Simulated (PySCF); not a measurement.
## Atomic calculation for Ne⁸⁺

System: Ne⁸⁺, configuration 1s2, multiplicity 1.
Method: unrestricted HF, even-tempered 15s7p4d3f3g, non-relativistic, point nucleus (PySCF).

**Input file**
```python
from pyscf import gto, scf, dft, mp, cc
mol = gto.M(atom="Ne 0 0 0", charge=8, spin=0, symmetry="D2h",
            basis=gto.etbs([(0, 15, 3.6, 2.2), (1, 7, 5.6, 2.4), (2, 4, 17, 2.4), (3, 3, 25, 2.4), (4, 3, 38, 2.4)]))
mf = scf.UHF(mol)
mf.irrep_nelec = {'Ag': (1, 1)}
mf.kernel()
```

The script is an equivalent of what the driver set up; the driver started from orbitals of its own, so the log can be shorter than this script's would be, and it computed the properties (radii, ⟨L²⟩, response) afterwards. It held the occupations shell by shell, which the script's counts by irreducible representation don't always enforce.

**The program's output (extracts)**
```
damping factor = 0
level_shift factor = 0
DIIS = <class 'pyscf.scf.diis.CDIIS'>
diis_start_cycle = 1
diis_space = 10
diis_damp = 0
SCF conv_tol = 1e-09
SCF conv_tol_grad = None
number electrons alpha = 1  beta = 1
cycle= 1 E= -93.8610697677315  delta_E= -1.53e-12  |g|= 3.52e-07  |ddm|= 3.26e-07
converged SCF energy = -93.8610697677315  <S^2> = -2.6645353e-15  2S+1 = 1
```

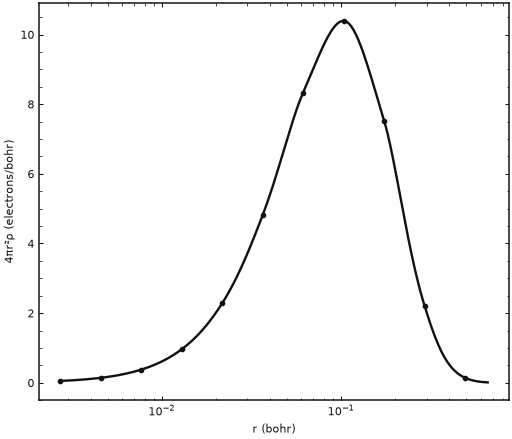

Spherically averaged radial density 4πr²ρ of the mean field; markers are the stored points, which are sparse, and the line is a monotone interpolation between them. The largest stored value is 10.4 electrons/bohr at r = 0.10 bohr. Root-mean-square radii of the shells: 1s 0.180 bohr.

**Key numbers**

- outcome: converged
- total energy: −93.861070 hartree
- kinetic energy: 93.860948 hartree
- −E/T (1 by the virial theorem at the basis-set limit): 1.0000
- static polarisability: 0.00104 bohr³
- C₆ of the like pair: 3.22×10⁻⁵ hartree bohr⁶
- SCF iterations: 1
- hardware: 1 CPU thread, shared host
- CPU time: 2 s (integrals apart)
